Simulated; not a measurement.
Input of the run:

```
crystal:
  lattice:
    - [5.4984935308, 0.0, 0.0]
    - [0.0, 5.4984935308, 0.0]
    - [0.0, 0.0, 8.4605377443]
  atoms:
    - { symbol: Sn, position: [0.0, 0.0, 0.0] }
    - { symbol: Br, position: [0.5, 0.0, 0.0] }
    - { symbol: Br, position: [0.0, 0.5, 0.0] }
    - { symbol: Br, position: [0.0, 0.0, 0.2973299538] }
    - { symbol: Br, position: [0.0, 0.0, 0.7026700462] }
    - { symbol: Cl, position: [0.5, 0.5, 0.5] }
basis:
  ecutwfc: 420
kpoints:
  mp_grid: { grid: [8, 8, 6] }
  band_path:
    path:
      - [[0.0, 0.0, 0.0], [0.0, 0.5, 0.0], [0.5, 0.5, 0.0], [0.0, 0.0, 0.0], [0.0, 0.0, 0.5], [0.0, 0.5, 0.5], [0.5, 0.5, 0.5], [0.0, 0.0, 0.5]]
      - [[0.0, 0.5, 0.0], [0.0, 0.5, 0.5]]
      - [[0.5, 0.5, 0.0], [0.5, 0.5, 0.5]]
    npoints: 14
hamiltonian:
  xc: pbe
scf:
  occupations: { method: gaussian, width: 0.1 }
  n_extra_bands: 15
output:
  forces: true
  stress: true
  eigenvalues: true
  populations: true
  dos: { projected: true, de: 0.02, nscf_kmesh: { grid: [10, 10, 8] } }
  bader: true
  write_density: true
  write_potential: true
  elf: true
  volumetric_format: npy
```

Command:
```bash
dft run input.yaml --threads 1 --pin off --max-ram 2560MiB --backend cpu --events-out ev --progress --plain --runs-dir out
```

What will the band structure and density of states look like? The path is Γ–X–M–Γ–Z–R–A–Z|X–R|M–A.

A metal: bands cross the Fermi level along this path. At Z the nearest levels lie 0.06 eV below and 1.00 eV above the Fermi level. 3 bands within 1.5 eV of the Fermi level are narrower than 0.3 eV along the path; they lie between −0.2 and 0.1 eV and signal localised states. The density of states at the Fermi level isn't well fixed here: it changes fast, and within 0.3 eV it runs from 0.36 to 37 per eV and cell.

The structure is an invented one, so it need not be a known or stable phase. The electron count is odd and the run has no spin polarisation, so a magnetic state may lie lower.

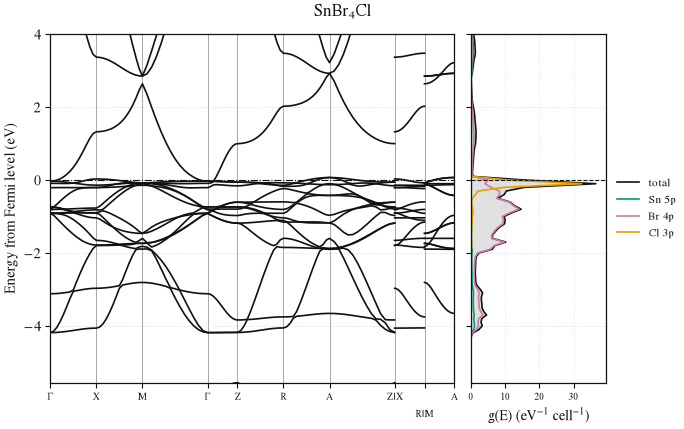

Band structure and density of states. Energies are counted from the Fermi level. The partial curves are projected on Löwdin-orthogonalised atomic shells.

The PBE single point behind this (6 atoms in its input) took 1.9 min on one thread of Intel Xeon Platinum 8488C (Sapphire Rapids), with a peak memory of 1.1 GiB. The host was shared, and the program was a development build.
